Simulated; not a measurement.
## Single-point calculation of C$_{2}$H$_{7}$AlBNO

C$_{2}$H$_{7}$AlBNO, multiplicity 3, SMILES CB1C(O)[N]1[AlH2], set up with UKS B3LYP-D3/aug-cc-pVTZ.

The geometry comes from this level: PBE0-D4/def2-TZVP.

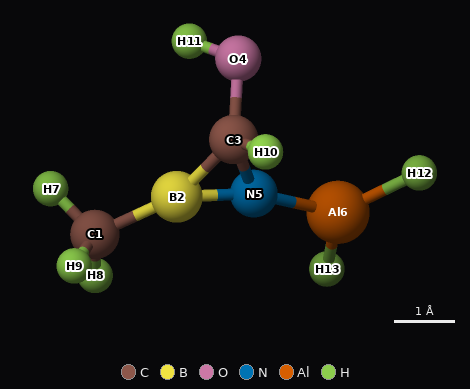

Fig. 1: The structure as given in the input (ball-and-stick view, seen at a tilt; atoms are numbered from 1 in the order of the input). Sticks mark near contacts.

**The input**
```yaml
crystal:
  periodic: [false, false, false]
  atoms:
    - {symbol: C, position_ang: [-1.245747, -1.592939, -0.748904]}
    - {symbol: B, position_ang: [-0.206401, -0.676709, -0.056286]}
    - {symbol: C, position_ang: [0.678771, -0.223938, 1.112103]}
    - {symbol: O, position_ang: [0.212381, 0.432779, 2.254587]}
    - {symbol: N, position_ang: [0.507465, 0.494020, -0.185309]}
    - {symbol: Al, position_ang: [1.055226, 2.039188, -0.896086]}
    - {symbol: H, position_ang: [-2.136143, -1.707948, -0.122606]}
    - {symbol: H, position_ang: [-1.558528, -1.224330, -1.727722]}
    - {symbol: H, position_ang: [-0.835953, -2.600546, -0.871255]}
    - {symbol: H, position_ang: [1.691620, -0.572791, 1.298461]}
    - {symbol: H, position_ang: [-0.721968, 0.246296, 2.366882]}
    - {symbol: H, position_ang: [2.151724, 2.876396, -0.127561]}
    - {symbol: H, position_ang: [0.427852, 2.475621, -2.281503]}
basis:
  gaussian: {orbitals: aug-cc-pVTZ}
magnetization: {spin_polarized: true, initial_magnetization: 2}
hamiltonian: {xc: {name: B3LYP-D3}, pseudopotentials: {relativity: none}}
scf: {lower_state_search: full}
output: {forces: true}
```

Machine: 4 threads of AMD EPYC, 23 GiB of memory available, shared host.

Launched with:
```bash
dft run in.yaml --threads 4 --pin off --events-out ev --progress --plain --max-ram 10444MiB
```

**The program's output**
```
Error: YAML parse error: error: line 20 column 19: hamiltonian.xc: no functional is named "B3LYP-D3"; the names, which are not case-sensitive, are SVWN5, SPW92, PBE, PBE0, PBEsol, revPBE, revPBE0, RPBE, rPW86-PBE, HSE06, wPBEh, LC-wPBE, HISS, HF, BLYP, B3LYP, B3LYP5, BHLYP, CAM-B3LYP, r2SCAN, r2SCANh, r2SCAN0, r2SCAN50, B97, wB97, wB97X, wB97X-V, B97M-V, wB97M-V, B2PLYP, B2GP-PLYP, PBE0-DH, PBE-QIDH
  --> <input>:20:19
   |
18 |   gaussian: {orbitals: aug-cc-pVTZ}
19 | magnetization: {spin_polarized: true, initial_magnetization: 2}
20 | hamiltonian: {xc: {name: B3LYP-D3}, pseudopotentials: {relativity: none}}
   |                   ^ hamiltonian.xc: no functional is named "B3LYP-D3"; the names, which are not case-sensitive, are SVWN5, SPW92, PBE, PBE0, PBEsol, revPBE, revPBE0, RPBE, rPW86-PBE, HSE06, wPBEh, LC-wPBE, HISS, HF, BLYP, B3LYP, B3LYP5, BHLYP, CAM-B3LYP, r2SCAN, r2SCANh, r2SCAN0, r2SCAN50, B97, wB97, wB97X, wB97X-V, B97M-V, wB97M-V, B2PLYP, B2GP-PLYP, PBE0-DH, PBE-QIDH
21 | scf: {lower_state_search: full}
22 | output: {forces: true}
   |
```

**Outcome**

| quantity | value |
| --- | --- |
| outcome | refused by the program |

**Diagnosis**

The input was spoiled on purpose: method. The program refused the input: “YAML parse error: error: line 20 column 19: hamiltonian.xc: no functional is named "B3LYP-D3" …”

Run time: the run behind this (13 atoms in its input) lasted 0.05 s of wall time on 4 threads of AMD EPYC 7B13. The machine was shared, so the time is rough. The program was a development build.
